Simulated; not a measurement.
```xyz
7
charge 0, multiplicity 1
Si   -0.8264    0.7882   -0.4995
Si   -1.5975   -1.1169   -0.0348
C     2.3872   -0.4664    0.8060
Cl    1.5391   -1.8807    1.0782
H    -2.3560    0.2764   -0.7321
H    -0.7521    2.1995   -0.9782
H     1.6057    0.1998    0.3603
```

Work out the structure from the coordinates.

It has 7 atoms: 1 carbon, 3 hydrogen, 1 chlorine and 2 silicon (CH₃ClSi₂). Judged by distances it falls into 2 fragments: Si2H2, CHCl. The point group is Cs. All atoms lie on one plane. Coordination, clear cases only: 1 C bent.

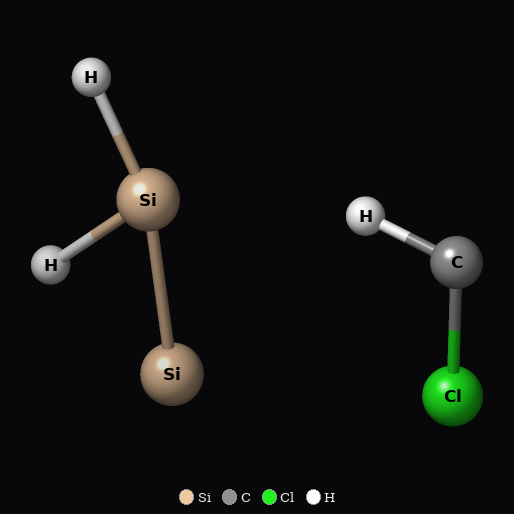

Figure made from data computed with an electronic-structure code.

The PBE0-D4/def2-TZVPP run behind this (7 atoms in its input) needed 4.4 s (wall time) on 2 threads of Arm Neoverse V2. The host was shared with other jobs. The program was a development build.
